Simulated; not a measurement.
# Electron bands of antimonene bilayer

Antimonene bilayer; a = 4.081 Å in the plane. The plot shows bands computed with PBE and spin–orbit coupling (a plane-wave cutoff of 420 eV and 12 × 12 × 1 k-points). Zero is the top of the valence band.

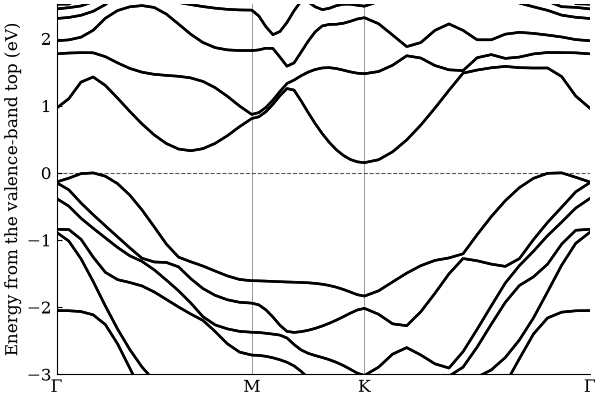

**Where on the path is the highest filled state?** Between Γ and K (about 12 % of the way from Γ). Another maximum, between Γ and M (about 19 % of the way from Γ), lies only 1 meV lower.

**Where does the lowest empty state lie?** At K.

**Is the gap on this path direct, and how large is it?** Indirect, 0.15 eV; the smallest vertical gap is 1.10 eV.

Gaps from PBE tend to fall short of measured ones, often by a third or more.

The run (SCF and bands, PBE, spin-orbit, Sb, 4 atoms, k-mesh 12×12×1, cutoff 420 eV) took 74 s on 4 threads of Intel Xeon Platinum 8259CL at 2.50GHz (Skylake/Cascade Lake), shared host.
